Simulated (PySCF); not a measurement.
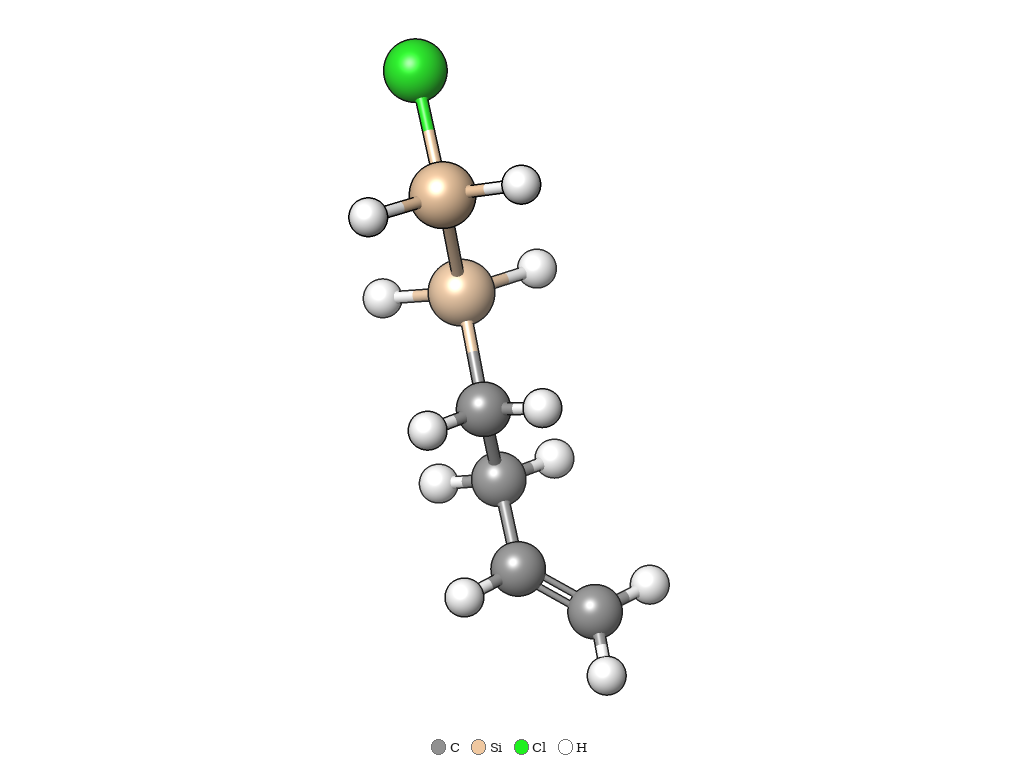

The geometry was computed by an optimisation with GFN2-xTB. No frequency run is at hand to confirm it as a minimum. Method: PBE0/pcSseg-1, gas phase (PySCF 2.14.0).

Computed properties:

The species is C4H11ClSi2 (`C=CCC[SiH2][SiH2]Cl`).
- dipole moment: 2.16 D
- HOMO energy (Kohn–Sham orbital): −7.55 eV
- LUMO energy (Kohn–Sham orbital): −0.65 eV
- HOMO–LUMO gap: 6.90 eV

The geometry is semi-empirical. Around Si such bond lengths and angles can be off by a tenth of an ångström or more and by several degrees, and values that hang on the shape move with them.

Timing: the PBE0/pcSseg-1 NMR shielding run behind this (18 atoms in its input) took 55 s on one thread of Arm Neoverse N1, with a peak memory of 0.8 GiB. The host was shared with other jobs.
